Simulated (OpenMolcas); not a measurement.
**quartet [NH3]+, step by step**

Wanted: the energy (UHF/3-21G), then a single-point energy (CASSCF(3,3)/3-21G), then the energy (CASPT2(3,3)/3-21G), then the energy (NEVPT2(3,3)/3-21G), then the energy (MRCI(3,3)/3-21G) of quartet [NH3]+. 

The calculation is run with OpenMolcas 26.06.

**1. The structure to begin with**

[NH3]+: 4 atoms, total charge +1, spin state quartet. SMILES of the parent species: `[NH3+]`. Geometry: relaxed at GFN2-xTB. That shape belongs to the parent species and isn't relaxed for this state.

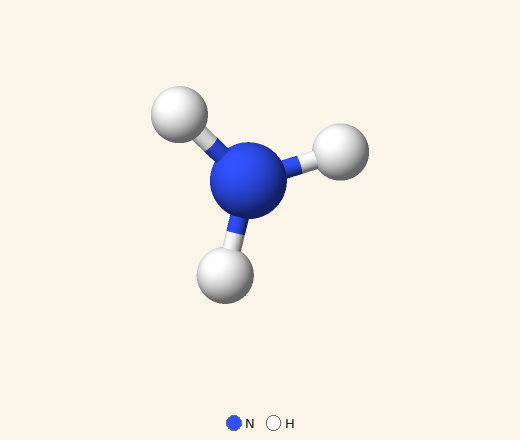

The structure, seen from a chosen angle (nitrogen blue, hydrogen white).

**2. A single-point energy at UHF/3-21G (run 1)**

Input file step1.input:

```
>>> EXPORT MOLCAS_PRINT=2

&GATEWAY
  BasLib=$CurrDir
  Coord
  4
  angstrom
  N        0.000140      -0.000820      -0.000330
  H        0.510700      -0.238750       0.859300
  H       -0.995460      -0.239520      -0.089810
  H        0.484620       0.479080      -0.769160
  Basis=3-21G
  Group=NoSym

&SEWARD

&SCF
  UHF
  Charge=1
  Spin=4
  Scramble=0.25
  PrOrbitals=1 1
```

The basis set 3-21G is read from a file made from the Basis Set Exchange's data (not shown).

Run with:

```
export MOLCAS_MEM=1860
pymolcas step1.input > step1.log
```

Output:

```text
--- Start Module: gateway ---
[...]
--- Stop Module: gateway /rc=_RC_ALL_IS_WELL_ ---
--- Start Module: seward ---
[...]
      Basis functions           15
--- Stop Module: seward /rc=_RC_ALL_IS_WELL_ ---
--- Start Module: scf ---
[...]
       Convergence after  21 Iterations
[...]
::    Total SCF energy                                -55.0409881827
[...]
      Total spin, S                                     1.5017466211
[...]
      Total electronic charge=    9.000000
      Total            charge=    1.000000
[...]
      Dipole Moment (debye):
      Origin of the operator (angstrom)=    0.0001   -0.0006   -0.0003
                   X= -1.3282E+00               Y= -1.3107E+00               Z=  2.1091E+00           Total=  2.8161E+00
      Center of Charge (angstrom)
[...]
--- Stop Module: scf /rc=_RC_ALL_IS_WELL_ ---
[...]
```

Run time: 2 s. Hardware: 1 thread of Arm Neoverse V1, shared host; peak memory 0.37 GiB.

**3. A single-point energy at CASSCF(3,3)/3-21G (run 2)**

Input file step2.input:

```
* H3N CASSCF
&GATEWAY
BASLIB=$CurrDir
COORD
4
angstrom
N        0.000140      -0.000820      -0.000330
H        0.510700      -0.238750       0.859300
H       -0.995460      -0.239520      -0.089810
H        0.484620       0.479080      -0.769160
BASIS=3-21G
GROUP=NoSym
&SEWARD
&RASSCF
FILEORB=$CurrDir/step1.UnaOrb
SPIN=4
NACTEL=3 0 0
INACTIVE=3
RAS2=3
ORBLISTING=Nothing
```

The basis set 3-21G is read from a file made from the Basis Set Exchange's data (not shown).

Run with:

```
export MOLCAS_MEM=1860
pymolcas step2.input > step2.log
```

Output:

```text
--- Start Module: gateway ---
[...]
--- Stop Module: gateway /rc=_RC_ALL_IS_WELL_ ---
--- Start Module: seward ---
[...]
      Basis functions           15
--- Stop Module: seward /rc=_RC_ALL_IS_WELL_ ---
--- Start Module: rasscf ---
[...]
      Number of active orbitals                  3
[...]
      Spin quantum number                      1.5
[...]
      Active orbitals                            3
[...]
      Number of CSFs                             1
[...]
      Number of root(s) required                 1
[...]
      Convergence after 11 iterations
[...]
      printout of CI-coefficients larger than  0.05 for root  1
      energy=     -55.037746
      conf/sym  111     Coeff  Weight
             1  uuu   1.00000 1.00000
      Natural orbitals and occupation numbers for root  1
      sym 1:   1.000000   1.000000   1.000000
      ************************************************************************************************************************
      *                                                    Final results                                                     *
[...]
::    RASSCF root number  1 Total energy:    -55.03774581
[...]
      Total electronic charge=    9.000000
      Total            charge=    1.000000
[...]
      Dipole Moment (debye):
      Origin of the operator (angstrom)=    0.0001   -0.0006   -0.0003
                   X= -1.2817E+00               Y= -1.2647E+00               Z=  2.0354E+00           Total=  2.7175E+00
      Center of Charge (angstrom)
[...]
--- Stop Module: rasscf /rc=_RC_ALL_IS_WELL_ ---
[...]
```

Run time: 1.9 s. Hardware: 1 thread of Arm Neoverse V1, shared host; peak memory 0.37 GiB.

**4. The energy at CASPT2(3,3)/3-21G (run 3)**

Input file step3.inp:

```
* H3N CASPT2
>>> EXPORT MOLCAS_PRINT=2

&GATEWAY
  BasLib=$CurrDir
  Coord
  4
  angstrom
  N        0.000140      -0.000820      -0.000330
  H        0.510700      -0.238750       0.859300
  H       -0.995460      -0.239520      -0.089810
  H        0.484620       0.479080      -0.769160
  Basis=3-21G
  Group=NoSym

&SEWARD

&RASSCF
  FileOrb=$CurrDir/step2.RasOrb
  Spin=4
  Nactel=3 0 0
  Inactive=3
  Ras2=3
  OrbListing=Nothing

&CASPT2
  Imaginary=0.1
  Frozen=1
```

The basis set 3-21G is read from a file made from the Basis Set Exchange's data (not shown).

Run with:

```
export MOLCAS_MEM=1860
pymolcas step3.inp > step3.log
```

Output:

```text
--- Start Module: gateway ---
[...]
--- Stop Module: gateway /rc=_RC_ALL_IS_WELL_ ---
[...]
      Basis functions           15
[...]
--- Start Module: rasscf ---
[...]
      Number of active orbitals                  3
[...]
      Spin quantum number                      1.5
[...]
      Active orbitals                            3
[...]
      Number of CSFs                             1
[...]
      Number of root(s) required                 1
[...]
      Convergence after  4 iterations
[...]
      printout of CI-coefficients larger than  0.05 for root  1
      energy=     -55.037746
      conf/sym  111     Coeff  Weight
             1  uuu   1.00000 1.00000
      Natural orbitals and occupation numbers for root  1
      sym 1:   1.000000   1.000000   1.000000
      ************************************************************************************************************************
      *                                                    Final results                                                     *
[...]
::    RASSCF root number  1 Total energy:    -55.03774581
[...]
      Total electronic charge=    9.000000
      Total            charge=    1.000000
[...]
      Dipole Moment (debye):
      Origin of the operator (angstrom)=    0.0001   -0.0006   -0.0003
                   X= -1.2817E+00               Y= -1.2647E+00               Z=  2.0354E+00           Total=  2.7175E+00
      Center of Charge (angstrom)
[...]
--- Stop Module: rasscf /rc=_RC_ALL_IS_WELL_ ---
--- Start Module: caspt2 ---
[...]
 ###    WARNING: User changed nr of frozen orbitals.                         ###
 ###############################################################################
[...]
      E2 (Variational):          -0.0713602604
      Total energy:             -55.1091060701
[...]
      Reference weight:           0.97769
[...]
::    CASPT2 Root  1     Total energy:    -55.10910607
[...]
--- Stop Module: caspt2 /rc=_RC_ALL_IS_WELL_ ---
[...]
```

Wall time 1.9 s (1 thread of Arm Neoverse V1, shared host); peak memory 0.37 GiB.

**5. The energy at NEVPT2(3,3)/3-21G (run 4)**

Input file step4.inp:

```
&GATEWAY
  BasLib=$CurrDir
  Coord
  4
  angstrom
  N        0.000140      -0.000820      -0.000330
  H        0.510700      -0.238750       0.859300
  H       -0.995460      -0.239520      -0.089810
  H        0.484620       0.479080      -0.769160
  Basis=3-21G
  Group=NoSym

&SEWARD

&RASSCF
  FileOrb=$CurrDir/step2.RasOrb
  Spin=4
  Nactel=3 0 0
  Inactive=3
  Ras2=3
  OrbListing=Nothing

&CASPT2
  SC-NEVPT2
  Frozen=1
```

The basis set 3-21G is read from a file made from the Basis Set Exchange's data (not shown).

Run with:

```
export MOLCAS_MEM=1860
pymolcas step4.inp > step4.log
```

Output:

```text
--- Start Module: gateway ---

                                              &GATEWAY

                       available to each process: 1.9 GB of memory, 1 thread

 Basis Set     1 Label: N.3-21G
 Basis set is read from library:.
 basistype.tbl is not found

 Basis Set     2 Label: H.3-21G
 Basis set is read from library:.
 basistype.tbl is not found

++    Symmetry information:
      ---------------------

                    Character Table for C1

                             E
                    a        1  x, y, xy, Rz, z, xz, Ry, yz, Rx, I
--

++    Basis set information:
      ----------------------

      Basis set label: N.3-21G.........

      Electronic valence basis set:
      ------------------
      Associated Effective Charge   7.000000 au
      Associated Actual Charge      7.000000 au
      Nuclear Model: Point charge

      Shell  nPrim  nBasis  Cartesian Spherical Contaminant
         s       6       3        X
         p       3       2        X

      Basis set label: H.3-21G.........

[... 103 lines left out ...]
      Nuclear repulsion energy =   11.70492046
[... 76 lines left out ...]
      Convergence after  4 iterations
[... 10 lines left out ...]
      printout of CI-coefficients larger than  0.05 for root  1
[... 1 line left out ...]
      conf/sym  111     Coeff  Weight
[... 6 lines left out ...]
      *                                                    Final results                                                     *
[... 6 lines left out ...]
      RASSCF energy for state  1                    -55.03774581
[... 12 lines left out ...]
::    RASSCF root number  1 Total energy:    -55.03774581
[... 29 lines left out ...]
      Dipole Moment (debye):
[... 30 lines left out ...]
      Spin density orbitals for root   1 are written to the SPDORB.1 file
[... 56 lines left out ...]
      Imaginary shift                            0.00
[... 11 lines left out ...]
++ NEVPT2 computation for group   1

********************************************************************************
 Multi-State initialization phase begins for group   1
--------------------------------------------------------------------------------
********************************************************************************
 Compute H0 matrices for state    1
--------------------------------------------------------------------------------
--------------------------------------------------------------------------------
 H0 matrices have been computed.

********************************************************************************
  NEVPT2 EQUATION SOLUTION
--------------------------------------------------------------------------------
 ###############################################################################
 ###    Location: AixRd                                                      ###
 ###    File: LUCIEX                                                         ###
 ###    Premature abort while reading buffer from disk                       ###
 ###    End of file reached                                                  ###
 ###############################################################################

--- Stop Module: caspt2 /rc=-6 ---

.########################.
.# Non-zero return code #.
.########################.

    Timing: Wall=1.58 User=1.16 System=0.41
```

Run time: 1.9 s. Hardware: 1 thread of Arm Neoverse V1, shared host; peak memory 0.37 GiB.

The run ended with an error.

**6. The energy at MRCI(3,3)/3-21G (run 5)**

Input file step5.inp:

```
* H3N MRCI

&GATEWAY
  BasLib = $CurrDir
  Coord
  4
  angstrom
  N        0.000140      -0.000820      -0.000330
  H        0.510700      -0.238750       0.859300
  H       -0.995460      -0.239520      -0.089810
  H        0.484620       0.479080      -0.769160
  Basis = 3-21G
  Group = NoSym

&SEWARD

&RASSCF
  FileOrb = $CurrDir/step2.RasOrb
  Spin = 4
  Nactel = 3 0 0
  Inactive = 3
  Ras2 = 3
  OrbListing = Nothing

&MOTRA
  LumOrb
  Frozen = 1

&GUGA
  Electrons = 7
  Spin = 4
  Inactive = 2
  Active = 3
  CIAll = 1

&MRCI
  SDCI
```

The basis set 3-21G is read from a file made from the Basis Set Exchange's data (not shown).

Run with:

```
export MOLCAS_MEM=1860
pymolcas step5.inp > step5.log
```

Output:

```text
--- Start Module: gateway ---
[...]
--- Stop Module: gateway /rc=_RC_ALL_IS_WELL_ ---
[...]
      Basis functions           15
[...]
      Number of active orbitals                  3
[...]
      Spin quantum number                      1.5
[...]
      Active orbitals                            3
[...]
      Number of CSFs                             1
[...]
      Number of root(s) required                 1
[...]
      Convergence after  4 iterations
[...]
      printout of CI-coefficients larger than  0.05 for root  1
      energy=     -55.037746
      conf/sym  111     Coeff  Weight
             1  uuu   1.00000 1.00000
      Natural orbitals and occupation numbers for root  1
      sym 1:   1.000000   1.000000   1.000000
      ************************************************************************************************************************
      *                                                    Final results                                                     *
[...]
::    RASSCF root number  1 Total energy:    -55.03774581
[...]
      Dipole Moment (debye):
      Origin of the operator (angstrom)=    0.0001   -0.0006   -0.0003
                   X= -1.2817E+00               Y= -1.2647E+00               Z=  2.0354E+00           Total=  2.7175E+00
      Center of Charge (angstrom)
[...]
      *** WARNING: Default frozen orbitals is overwritten by user input.
      *** Default values:   1
[...]
--- Start Module: guga ---
[...]
--- Stop Module: guga /rc=_RC_ALL_IS_WELL_ ---
--- Start Module: mrci ---
[...]
       (But an ACPF correction will be computed)
       USE THE DEFAULT ACPF G-VALUE GFAC=  0.28571428571428570
[...]
                      CI ENERGY:   -55.12331207
[...]
                ACPF CORRECTION:    -0.00401691
[...]
      Total electronic charge=    9.000000
      Total            charge=    1.000000
[...]
     ACPF CORRECTION:     -0.00401691
[...]
  CI State   1     Total energy:    -55.12331207     QDav:     -0.00573130     QACPF:     -0.00401691
[...]
--- Stop Module: mrci /rc=_RC_ALL_IS_WELL_ ---
[...]
```

It took 2 s on 1 thread of Arm Neoverse V1, shared host; peak memory 0.37 GiB.

**7. What came out**

| quantity | value |
| --- | --- |
| run 1, UHF/3-21G: total energy | -55.04099 Eh |
| run 1, UHF/3-21G: HOMO energy (highest over α and β) | -12.85 eV |
| run 1, UHF/3-21G: ⟨S²⟩ | 3.757 |
| run 2, CASSCF(3,3)/3-21G: total energy | -55.03775 Eh |
| run 3, CASPT2(3,3)/3-21G: total energy | -55.10911 Eh |
| run 5, MRCI(3,3)/3-21G: total energy | -55.12331 Eh |
| run 4, NEVPT2(3,3)/3-21G | no result (crashed) |

**Reading.** Mulliken charges (run 1, UHF/3-21G) run from -0.05 on H4 to +0.50 on H2. Mulliken charges (run 2, CASSCF(3,3)/3-21G) run from -0.04 on H4 to +0.50 on H2; they depend strongly on the basis. Mulliken charges (run 3, CASPT2(3,3)/3-21G) of the CASSCF density run from -0.04 on H4 to +0.50 on H2. Mulliken charges (run 5, MRCI(3,3)/3-21G) of the CASSCF density run from -0.04 on H4 to +0.50 on H2. 1 of the 5 runs gave no usable result.
